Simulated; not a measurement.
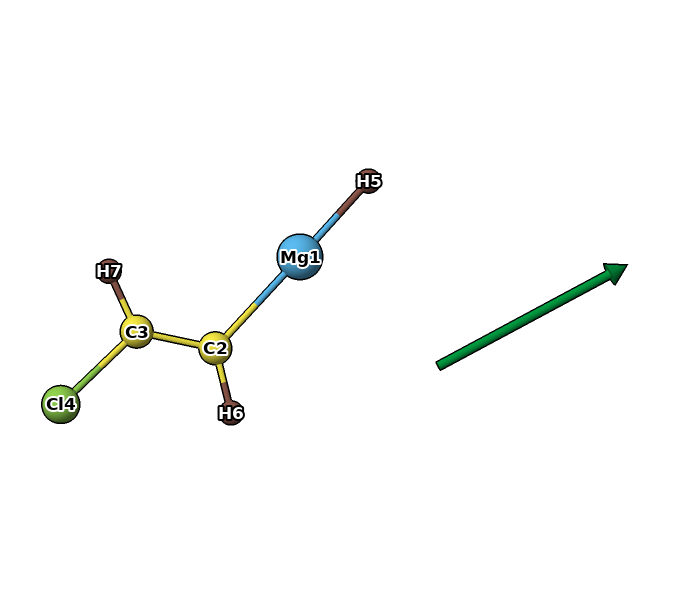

The arrow beside the molecule shows the direction of the dipole moment, from the negative to the positive end (its length means nothing). Computed geometry: PBE0-D4/def2-TZVP optimisation. No frequency run is at hand to confirm it as a minimum. Method: RKS PBE0-D4/def2-TZVP.

Question: How large is the dipole moment?

Answer: 1.63 D; it points from the side of Cl4 to the side of H5 (the outermost atoms at the two ends).

Time and hardware: the PBE0-D4/def2-TZVP run behind this (7 atoms in its input) took 23 s on 2 threads of Arm Neoverse V1. The host was shared with other jobs. The program was a development build.
